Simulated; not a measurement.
**The perfect (7,0) GaN nanotube**

What gap, if any, does the (7,0) GaN nanotube have, and how does it change under strain?

Calculated with an electronic-structure code; DFT PBE, plane waves, PAW; relaxation of a wire's period, in the first sound run; inputs show where later runs differ.

**1. The starting structure**

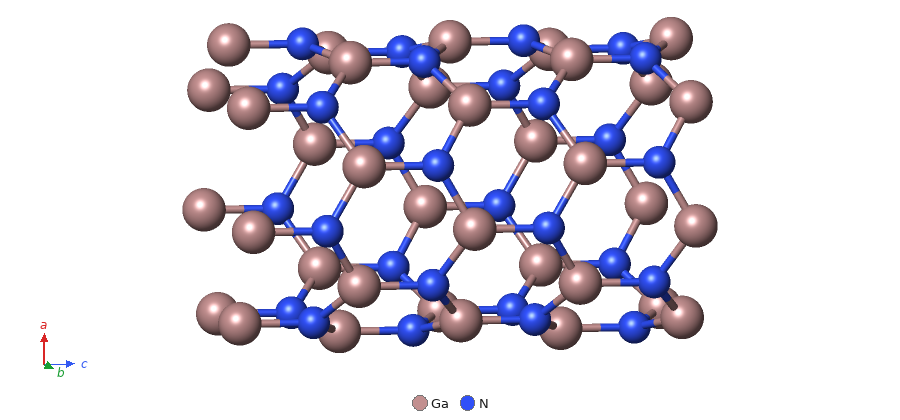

The cell as given, from the side, with the c axis across the page (gallium pink, nitrogen blue). 1×1×2 cells are drawn. Some periodic images of atoms are drawn too.

The cell holds 28 atoms: 14 Ga and 14 N. Cell: a = 13.940 Å, b = 13.761 Å, c = 5.550 Å, α = 90.0°, β = 90.0°, γ = 90.0°. Vacuum lies along a and b. The structure's axis is c.

Structure file:

```xyz
28
Lattice="13.9400 0.0000 0.0000 0.0000 13.7610 0.0000 0.0000 0.0000 5.5500" Properties=species:S:1:pos:R:3
Ga    3.7535    8.4293    0.0000
Ga    3.7535    5.3314    0.0000
Ga    6.1755   10.3607    0.0000
Ga    6.1755    3.4000    0.0000
Ga    9.1956    9.6714    0.0000
Ga    9.1956    4.0893    0.0000
Ga   10.5397    6.8804    0.0000
N     3.7535    8.4293    1.8500
N     3.7535    5.3314    1.8500
N     6.1755   10.3607    1.8500
N     6.1755    3.4000    1.8500
N     9.1956    9.6714    1.8500
N     9.1956    4.0893    1.8500
N    10.5397    6.8804    1.8500
Ga    3.4000    6.8804    2.7750
Ga    4.7441    9.6714    2.7750
Ga    4.7441    4.0893    2.7750
Ga    7.7642   10.3607    2.7750
Ga    7.7642    3.4000    2.7750
Ga   10.1862    8.4293    2.7750
Ga   10.1862    5.3314    2.7750
N     3.4000    6.8804    4.6250
N     4.7441    9.6714    4.6250
N     4.7441    4.0893    4.6250
N     7.7642   10.3607    4.6250
N     7.7642    3.4000    4.6250
N    10.1862    8.4293    4.6250
N    10.1862    5.3314    4.6250
```

**2. Relaxation of atoms and period**

Band widths follow the bond lengths, so the wire is relaxed first. The atoms and the third cell vector are free; the box across stays fixed as vacuum. A Fermi-Dirac smearing is set since the result may be a metal. The pressure printed is a third of the stress's trace over the whole box, vacuum included; only the stress along the axis is relaxed.

Contents of input.yaml:

```yaml
crystal:
  lattice:
    - [13.94, 0.0, 0.0]
    - [0.0, 13.761, 0.0]
    - [0.0, 0.0, 5.55]
  atoms:
    - { symbol: Ga, position: [0.269263037, 0.612546526, 0.0] }
    - { symbol: Ga, position: [0.269263037, 0.387431802, 0.0] }
    - { symbol: Ga, position: [0.443004822, 0.752903261, 0.0] }
    - { symbol: Ga, position: [0.443004822, 0.247075067, 0.0] }
    - { symbol: Ga, position: [0.659657284, 0.702810523, 0.0] }
    - { symbol: Ga, position: [0.659657284, 0.297167806, 0.0] }
    - { symbol: Ga, position: [0.7560767, 0.499989164, 0.0] }
    - { symbol: "N", position: [0.269263037, 0.612546526, 0.333333333] }
    - { symbol: "N", position: [0.269263037, 0.387431802, 0.333333333] }
    - { symbol: "N", position: [0.443004822, 0.752903261, 0.333333333] }
    - { symbol: "N", position: [0.443004822, 0.247075067, 0.333333333] }
    - { symbol: "N", position: [0.659657284, 0.702810523, 0.333333333] }
    - { symbol: "N", position: [0.659657284, 0.297167806, 0.333333333] }
    - { symbol: "N", position: [0.7560767, 0.499989164, 0.333333333] }
    - { symbol: Ga, position: [0.243902439, 0.499989164, 0.5] }
    - { symbol: Ga, position: [0.340321855, 0.702810523, 0.5] }
    - { symbol: Ga, position: [0.340321855, 0.297167806, 0.5] }
    - { symbol: Ga, position: [0.556974317, 0.752903261, 0.5] }
    - { symbol: Ga, position: [0.556974317, 0.247075067, 0.5] }
    - { symbol: Ga, position: [0.730716101, 0.612546526, 0.5] }
    - { symbol: Ga, position: [0.730716101, 0.387431802, 0.5] }
    - { symbol: "N", position: [0.243902439, 0.499989164, 0.833333333] }
    - { symbol: "N", position: [0.340321855, 0.702810523, 0.833333333] }
    - { symbol: "N", position: [0.340321855, 0.297167806, 0.833333333] }
    - { symbol: "N", position: [0.556974317, 0.752903261, 0.833333333] }
    - { symbol: "N", position: [0.556974317, 0.247075067, 0.833333333] }
    - { symbol: "N", position: [0.730716101, 0.612546526, 0.833333333] }
    - { symbol: "N", position: [0.730716101, 0.387431802, 0.833333333] }
kpoints:
  mp_grid: { grid: [1, 1, 15] }
scf:
  occupations: { method: fermi_dirac, width: 0.05 }
hamiltonian:
  xc: pbe
relax:
  cell: { fix: [a, b, alpha, beta, gamma] }
  max_steps: 45
  f_tol: 0.03
```

Started as:

```bash
$ dft run input.yaml --threads 4 --pin off --max-ram 16384MiB --backend cpu --events-out ev --progress --plain --runs-dir out
```

Numbers of over 12 decimals in the logs are rounded to 6 here.

The program printed:

```text
Engine: dft, aarch64-unknown-linux-gnu
Pseudopotentials: kind: paw
Pseudopotential: Ga, paw, valence charge 13, recommended cutoff 420 eV (normal), Ga.paw
Pseudopotential: N, paw, valence charge 5, recommended cutoff 420 eV (normal), N.paw
Functional definition: PBE
  parameter kappa = 0.804
  parameter beta = 0.066725
  exchange = pbe_x(kappa = kappa, mu = beta*pi^2/3)
  correlation = pbe_c(beta = beta)
Crystal: 28 atoms, lattice volume = 1064.647 Å³
Basis set: ecut = 420 eV, 20801 PW (Γ), exchange–correlation on 192×192×80 points (8 copies of the dense FFT grid, shifted against one another)
Bands: 154, of which v1, the nominal top of the filled ones, is band 126 counted from 1 (125 counted from 0)
Symmetry: 4 space group operations
Space group: Pmc21 (ITA 26), of the structure as read, at distance tolerance 1.0e-4 Å
k-points: 8 of 15 (time reversal used)
Non-local potential: Ga, projectors of the file, l = 0: 2, l = 1: 2, l = 2: 3, l = 3: 1
Non-local potential: N, projectors of the file, l = 0: 2, l = 1: 2, l = 2: 1
PAW form: soft (Blöchl's): semilocal exchange-correlation on the pseudo side does not see the compensation charge
PAW one-centre angular grid: Ga, 590 points (default); XC on 64 Gauss nodes
PAW one-centre angular grid: N, 110 points (default); XC on 64 Gauss nodes
Initial density: superposition of atomic densities (neutral atoms: chi_scale 0, normalization atom), corrected by the library's trained network
Initial wavefunctions: pseudopotential atomic-orbital guess
Functional: x = pbe(κ = 0.804, μ = 0.219515), c = pbe(β = 0.066725)
SCF iter   1: F=—  HF=-58337.790213 eV  |F-HF|=—  |Δ(HF+E_count)|=         —  Δρ=1.74e-3  dr2=2.27e-2  ethr=1.77e-3  ⟨swp⟩=5.9  Hψ=5111  notcnv=0  defer=57
preconditioner: auto → Resta (q_TF=auto, 2.146 Å⁻¹)  ε∞=2.5  [insulator: Δε(μ)=1.812 eV  Ē_g=14.745 eV  σ=0.050 eV  W_gap=1.00  n_scr=162 (ndim 8)  ℏωp=18.1 eV  f_vac=0.587  D(μ)=0.00/eV (n_scr^D=0)  ε∞_Penn≈2.5  vacuum switching on, ρ_ref=1.6e-2 e/Å³]
SCF iter   2: F=—  HF=-58337.807357 eV  |F-HF|=—  |Δ(HF+E_count)|=   1.71e-2  Δρ=8.00e-4  dr2=3.53e-3  ethr=9.02e-6  ⟨swp⟩=2.0  Hψ=1803  notcnv=0  defer=181
SCF iter   3: F=—  HF=-58337.815231 eV  |F-HF|=—  |Δ(HF+E_count)|=   7.87e-3  Δρ=3.54e-4  dr2=8.37e-4  ethr=1.40e-6  ⟨swp⟩=2.0  Hψ=1416  notcnv=0  defer=181
SCF iter   4: F=—  HF=-58337.817148 eV  |F-HF|=—  |Δ(HF+E_count)|=   1.92e-3  Δρ=6.56e-5  dr2=3.23e-5  ethr=3.32e-7  ⟨swp⟩=2.0  Hψ=2079  notcnv=0  defer=181
SCF iter   5: F=—  HF=-58337.817114 eV  |F-HF|=—  |Δ(HF+E_count)|=   3.38e-5  Δρ=2.56e-5  dr2=5.22e-6  ethr=1.28e-8  ⟨swp⟩=2.0  Hψ=2059  notcnv=0  defer=181
SCF iter   6: F=—  HF=-58337.817117 eV  |F-HF|=—  |Δ(HF+E_count)|=   3.21e-6  Δρ=9.21e-6  dr2=8.34e-7  ethr=2.07e-9  ⟨swp⟩=2.0  Hψ=2059  notcnv=0  defer=181
SCF iter   7: F=—  HF=-58337.817118 eV  |F-HF|=—  |Δ(HF+E_count)|=   9.99e-7  Δρ=5.71e-6  dr2=4.18e-7  ethr=3.31e-10  ⟨swp⟩=2.0  Hψ=2059  notcnv=0  defer=181
SCF iter   8: F=-58337.817118 eV  HF=-58337.817118 eV  |F-HF|=1.44e-8  |Δ(HF+E_count)|=   4.97e-8  Δρ=1.08e-6  dr2=7.48e-9  ethr=3.97e-11  ⟨swp⟩=3.0  Hψ=3795  notcnv=0
SCF 1 converged in 8 iterations: F = -58337.817118 eV  dr2 = 7.48e-9
  greatest PAW one-centre occupation: 0.996 electrons in one spin orbital (limit 2), on the Ga atom at site 0 (counted from 0), in its partial waves of l = 2
relax step   1: F+E_penalty+E_count = -58337.81711815 eV  Δ(F+E_penalty+E_count) = +0.000e0 eV  max|allowed force component| = 7.739e-1 eV/Å  Δτ_max = 0.0000 Å  P = +1.480 GPa  Ω = 1064.647 Å³  fix = [a, b, alpha, beta, gamma]  reactions: a +1.800, b +1.801 GPa  (8 SCF iters, dr2 threshold 1.00e-7 eV, accepted)
Crystal: 28 atoms, lattice volume = 1061.009 Å³
Basis set: ecut = 420 eV, 20733 PW (Γ), exchange–correlation on 192×192×80 points (8 copies of the dense FFT grid, shifted against one another)
Initial density: handed on by an earlier stage of this run
Initial wavefunctions: those handed on with the density
iter 1 solved again at ethr=6.32e-4 eV; its pass at ethr=3.10e-3 eV (dr2=1.59e0 eV) is discarded
SCF iter   1: F=—  HF=-58339.049155 eV  |F-HF|=—  |Δ(HF+E_count)|=         —  Δρ=7.99e-3  dr2=1.60e0  ethr=6.32e-4  ⟨swp⟩=4.2  Hψ=5348  notcnv=0  defer=1
preconditioner: auto → Resta (q_TF=auto, 2.147 Å⁻¹)  ε∞=2.5  [insulator: Δε(μ)=1.899 eV  Ē_g=14.714 eV  σ=0.050 eV  W_gap=1.00  n_scr=162 (ndim 8)  ℏωp=18.1 eV  f_vac=0.583  D(μ)=0.00/eV (n_scr^D=0)  ε∞_Penn≈2.5  vacuum switching on, ρ_ref=1.6e-2 e/Å³]
SCF iter   2: F=—  HF=-58338.613115 eV  |F-HF|=—  |Δ(HF+E_count)|=   4.36e-1  Δρ=3.10e-3  dr2=8.99e-2  ethr=6.32e-4  ⟨swp⟩=4.8  Hψ=1974  notcnv=0  defer=20
SCF iter   3: F=—  HF=-58338.589215 eV  |F-HF|=—  |Δ(HF+E_count)|=   2.39e-2  Δρ=9.82e-4  dr2=5.61e-3  ethr=3.57e-5  ⟨swp⟩=2.0  Hψ=1840  notcnv=0  defer=49
SCF iter   4: F=—  HF=-58338.589022 eV  |F-HF|=—  |Δ(HF+E_count)|=   1.93e-4  Δρ=3.68e-4  dr2=1.18e-3  ethr=2.23e-6  ⟨swp⟩=2.0  Hψ=2153  notcnv=0  defer=49
SCF iter   5: F=—  HF=-58338.588484 eV  |F-HF|=—  |Δ(HF+E_count)|=   5.38e-4  Δρ=1.13e-4  dr2=7.76e-5  ethr=4.67e-7  ⟨swp⟩=2.0  Hψ=2196  notcnv=0  defer=49
SCF iter   6: F=—  HF=-58338.588520 eV  |F-HF|=—  |Δ(HF+E_count)|=   3.61e-5  Δρ=3.40e-5  dr2=1.35e-5  ethr=3.08e-8  ⟨swp⟩=2.0  Hψ=1513  notcnv=0  defer=49
SCF iter   7: F=-58338.588517 eV  HF=-58338.588517 eV  |F-HF|=3.96e-7  |Δ(HF+E_count)|=   2.89e-6  Δρ=1.17e-5  dr2=1.76e-6  ethr=1.11e-9  ⟨swp⟩=4.6  Hψ=4280  notcnv=0
SCF 2 converged in 7 iterations: F = -58338.588517 eV  dr2 = 1.76e-6
  greatest PAW one-centre occupation: 0.996 electrons in one spin orbital (limit 2), on the Ga atom at site 20 (counted from 0), in its partial waves of l = 2
relax step   2: F+E_penalty+E_count = -58338.58851653 eV  Δ(F+E_penalty+E_count) = -7.714e-1 eV  max|allowed force component| = 2.278e-1 eV/Å  Δτ_max = 0.1120 Å  P = +0.584 GPa  Ω = 1061.009 Å³  energy of the carried Pulay correction = +3.255e-3 eV  fix = [a, b, alpha, beta, gamma]  reactions: a +0.731, b +0.733 GPa  (7 SCF iters, dr2 threshold 2.80e-6 eV, accepted)
Crystal: 28 atoms, lattice volume = 1058.325 Å³
Basis set: ecut = 420 eV, 20685 PW (Γ), exchange–correlation on 192×192×80 points (8 copies of the dense FFT grid, shifted against one another)
iter 1 solved again at ethr=1.46e-4 eV; its pass at ethr=3.10e-3 eV (dr2=3.67e-1 eV) is discarded
SCF iter   1: F=—  HF=-58338.768586 eV  |F-HF|=—  |Δ(HF+E_count)|=         —  Δρ=4.67e-3  dr2=3.84e-1  ethr=1.46e-4  ⟨swp⟩=5.5  Hψ=4570  notcnv=0  defer=1
[...]
relax step   4: F+E_penalty+E_count = -58338.66494107 eV  Δ(F+E_penalty+E_count) = -1.171e-3 eV  max|allowed force component| = 7.084e-3 eV/Å  Δτ_max = 0.0063 Å  P = +0.020 GPa  Ω = 1058.034 Å³  energy of the carried Pulay correction = +5.925e-3 eV  fix = [a, b, alpha, beta, gamma]  reactions: a +0.013, b +0.018 GPa  (7 SCF iters, dr2 threshold 2.92e-8 eV, accepted)
Initial wavefunctions: pseudopotential atomic-orbital guess (no wavefunctions were taken with the density)
iter 1 solved again at ethr=4.31e-8 eV; its pass at ethr=3.10e-3 eV (dr2=1.09e-4 eV) is discarded
SCF iter   1: F=—  HF=-58338.659817 eV  |F-HF|=—  |Δ(HF+E_count)|=         —  Δρ=2.07e-5  dr2=6.35e-7  ethr=4.31e-8  ⟨swp⟩=4.0  Hψ=9210  notcnv=0
preconditioner: auto → Resta (q_TF=auto, 2.148 Å⁻¹)  ε∞=2.5  [insulator: Δε(μ)=1.926 eV  Ē_g=14.758 eV  σ=0.050 eV  W_gap=1.00  n_scr=162 (ndim 8)  ℏωp=18.1 eV  f_vac=0.580  D(μ)=0.00/eV (n_scr^D=0)  ε∞_Penn≈2.5  vacuum switching on, ρ_ref=1.6e-2 e/Å³]
SCF iter   2: F=—  HF=-58338.659710 eV  |F-HF|=—  |Δ(HF+E_count)|=   1.06e-4  Δρ=1.09e-5  dr2=2.63e-7  ethr=2.52e-10  ⟨swp⟩=2.0  Hψ=2240  notcnv=0
SCF iter   3: F=—  HF=-58338.659711 eV  |F-HF|=—  |Δ(HF+E_count)|=   5.52e-7  Δρ=4.03e-6  dr2=3.86e-8  ethr=1.04e-10  ⟨swp⟩=2.0  Hψ=2119  notcnv=0
SCF iter   4: F=—  HF=-58338.659711 eV  |F-HF|=—  |Δ(HF+E_count)|=   7.51e-8  Δρ=4.02e-7  dr2=1.50e-9  ethr=1.53e-11  ⟨swp⟩=2.0  Hψ=2240  notcnv=0
SCF iter   5: F=—  HF=-58338.659711 eV  |F-HF|=—  |Δ(HF+E_count)|=  1.02e-10  Δρ=1.96e-7  dr2=3.29e-10  ethr=1.00e-12  ⟨swp⟩=5.0  Hψ=4403  notcnv=0
SCF iter   6: F=-58338.659711 eV  HF=-58338.659711 eV  |F-HF|=1.53e-10  |Δ(HF+E_count)|=  5.82e-11  Δρ=6.32e-8  dr2=3.17e-11  ethr=1.00e-12  ⟨swp⟩=4.0  Hψ=3608  notcnv=0
SCF 5 converged in 6 iterations: F = -58338.659711 eV  dr2 = 3.17e-11
  greatest PAW one-centre occupation: 0.996 electrons in one spin orbital (limit 2), on the Ga atom at site 4 (counted from 0), in its partial waves of l = 2
relax step   5: F+E_penalty+E_count = -58338.65971100 eV  Δ(F+E_penalty+E_count) = +5.230e-3 eV  max|allowed force component| = 7.123e-3 eV/Å  Δτ_max = 0.0000 Å  P = +0.013 GPa  Ω = 1058.034 Å³  fix = [a, b, alpha, beta, gamma]  reactions: a +0.011, b +0.018 GPa  stress off target by 9.32e-3 GPa on what of the cell is left free  SCF on the basis re-selected at this cell (its energy is not comparable with the rows above)  (6 SCF iters)
basis re-selected at this cell: Δ(F+E_penalty+E_count) = +5.230e-3 eV, ΔP = -0.007 GPa vs the last step (what re-selecting the basis moved, of the pressure what is left beyond the Pulay correction that the steps carried, after the strain that the cell walked since its last selection, with what the two solves' SCF thresholds leave and, on support functions, any second-order correction that the steps lacked; it is no m [...]
SCF converged after 6 iterations
Free energy (F): -58338.659711 eV
Harris-Foulkes:  -58338.659711 eV  (|F-HF|=1.53e-10)
Internal energy: -58338.659711 eV  (E = F + TS)
E sigma→0 (E₀):  -58338.659711 eV
Fermi energy:    -0.011967 eV
--- Per-component energies (eV) ---
  E_band       = -2701.817024
  E_kinetic    = 3419.118861
  E_local      = -86472.041537  (includes V_loc(G=0)·N_el)
  E_nonlocal   = 6620.776855
  E_hartree    = 40829.690493
  E_xc         = -1787.771257
  E_vxc        = -1853.959425  (∫ρ·V_xc dr)
  E_paw        = -29656.236980  (= ΣΔE_a)
  E_vpaw       = -6075.092043  (= ΣTr[D̂ρ^β])
  E_aug_tail   = -0.000551  (compensation charges beyond the density's cutoff)
  E_ewald      = 8707.804405
  E_smearing   = -0.000000  (= −TS)
  E_closure    = -0.000000  (closes the sum)
  Σ components = -58338.659711   (vs F -58338.659711, Δ=0.00e0)
--- Forces (eV/Å), atoms counted from 1 ---
  atom   1  Ga    -0.00658990     0.00353115    -0.00140378
  atom   2  Ga    -0.00658990    -0.00353115    -0.00140378
  atom   3  Ga    -0.00154728     0.00712337    -0.00173570
  atom   4  Ga    -0.00154728    -0.00712337    -0.00173570
  atom   5  Ga     0.00454057     0.00606835    -0.00162408
  atom   6  Ga     0.00454057    -0.00606835    -0.00162408
  atom   7  Ga     0.00708870     0.00000000    -0.00117523
  atom   8  N      0.00231402    -0.00086049     0.00130327
  atom   9  N      0.00231402     0.00086049     0.00130327
  atom  10  N      0.00083836    -0.00326831     0.00181841
  atom  11  N      0.00083836     0.00326831     0.00181841
  atom  12  N     -0.00207797    -0.00223052     0.00167639
  atom  13  N     -0.00207797     0.00223052     0.00167639
  atom  14  N     -0.00202687    -0.00000000     0.00110491
  atom  15  Ga    -0.00708870     0.00000000    -0.00117523
  atom  16  Ga    -0.00454057     0.00606835    -0.00162408
  atom  17  Ga    -0.00454057    -0.00606835    -0.00162408
  atom  18  Ga     0.00154728     0.00712337    -0.00173570
  atom  19  Ga     0.00154728    -0.00712337    -0.00173570
  atom  20  Ga     0.00658990     0.00353115    -0.00140378
  atom  21  Ga     0.00658990    -0.00353115    -0.00140378
  atom  22  N      0.00202687    -0.00000000     0.00110491
  atom  23  N      0.00207797    -0.00223052     0.00167639
  atom  24  N      0.00207797     0.00223052     0.00167639
  atom  25  N     -0.00083836    -0.00326831     0.00181841
  atom  26  N     -0.00083836     0.00326831     0.00181841
  atom  27  N     -0.00231402    -0.00086049     0.00130327
  atom  28  N     -0.00231402     0.00086049     0.00130327
  max |Σ_I F_I| component: 2.57e-6 eV/Å
--- Stress (GPa, compression-positive) ---
        0.011348      -0.000000      -0.000000
       -0.000000       0.017928       0.000000
       -0.000000       0.000000       0.009321
  P = ⅓ Tr σ = 0.0129 GPa (0.129 kbar)
--- Relaxed structure (4 steps of the walk, 4 accepted, 1 SCFs on fresh bases) ---
  F+E_penalty+E_count = -58338.65971100 eV   max|allowed force component| = 7.123e-3 eV/Å   (the final SCF, on the basis selected at the relaxed cell)
  cell:  # Å, volume = 1058.0339 Å³
    - [13.94, 0.0, 0.0]
    - [0.0, 13.761, 0.0]
    - [0.0, 0.0, 5.515524]
  atoms:
    - { symbol: Ga, position: [0.268518, 0.612799, -0.00126282] }
    - { symbol: Ga, position: [0.268518, 0.387180, -0.00126282] }
    - { symbol: Ga, position: [0.442860, 0.753298, -0.00128275] }
    - { symbol: Ga, position: [0.442860, 0.246680, -0.00128275] }
    - { symbol: Ga, position: [0.660109, 0.703190, -0.001279] }
    - { symbol: Ga, position: [0.660109, 0.296788, -0.001279] }
    - { symbol: Ga, position: [0.756968, 0.499989, -0.00125993] }
    - { symbol: N, position: [0.258471, 0.617717, 0.334617] }
    - { symbol: N, position: [0.258471, 0.382262, 0.334617] }
    - { symbol: N, position: [0.440396, 0.764286, 0.334588] }
    - { symbol: N, position: [0.440396, 0.235692, 0.334588] }
    - { symbol: N, position: [0.667048, 0.712025, 0.334602] }
    - { symbol: N, position: [0.667048, 0.287953, 0.334602] }
    - { symbol: N, position: [0.768144, 0.499989, 0.334630] }
    - { symbol: Ga, position: [0.243011, 0.499989, 0.498740] }
    - { symbol: Ga, position: [0.339870, 0.703190, 0.498721] }
    - { symbol: Ga, position: [0.339870, 0.296788, 0.498721] }
    - { symbol: Ga, position: [0.557119, 0.753298, 0.498717] }
    - { symbol: Ga, position: [0.557119, 0.246680, 0.498717] }
    - { symbol: Ga, position: [0.731461, 0.612799, 0.498737] }
    - { symbol: Ga, position: [0.731461, 0.387180, 0.498737] }
    - { symbol: N, position: [0.231835, 0.499989, 0.834630] }
    - { symbol: N, position: [0.332931, 0.712025, 0.834602] }
    - { symbol: N, position: [0.332931, 0.287953, 0.834602] }
    - { symbol: N, position: [0.559583, 0.764286, 0.834588] }
    - { symbol: N, position: [0.559583, 0.235692, 0.834588] }
    - { symbol: N, position: [0.741509, 0.617717, 0.834617] }
    - { symbol: N, position: [0.741509, 0.382262, 0.834617] }
```

It took 6.5 min on 4 threads of Arm Neoverse N1, shared host; peak memory 3.3 GiB.

[end of part 1 of 4]

[Logs are printed without paths, hosts, clocks, repeated set-up lines and the standing remarks that a program may print on its own settings, such as how far it seeks lower states.]

[Hosts, paths, dates, database ids (printed as entryN), source tags and the programs' standing remarks are cut or masked in the printed files.]
